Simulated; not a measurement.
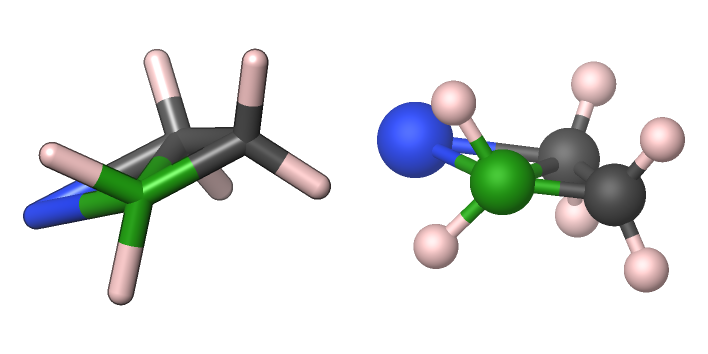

Source: calculation with the program.

Both panels show the same species. Colours: carbon dark grey, boron green, silicon blue, hydrogen pink.

State: charge +1, singlet.

Question: What is the molecular formula?

Answer: C₂H₆BSi⁺, 10 atoms: 2 carbon, 6 hydrogen, 1 boron and 1 silicon.

Question: Count the bonded pairs by element.

Answer: 4 C–H, 2 C–B, 2 B–H, 1 C–C, 1 B–Si, 1 C–Si. Sticks follow a distance rule.

Question: Which point group does it belong to?

Answer: Cs.

Question: How many sets of symmetry-equivalent atoms are there?

Answer: 7: 1 C, 1 C, 1 B, 1 Si, 2 H, 2 H, 2 H.

The PBE0-D4/def2-TZVP run behind this (10 atoms in its input) needed 26 s of wall time on 2 threads of Arm Neoverse V1. The host was shared with other jobs. The program was a development build.
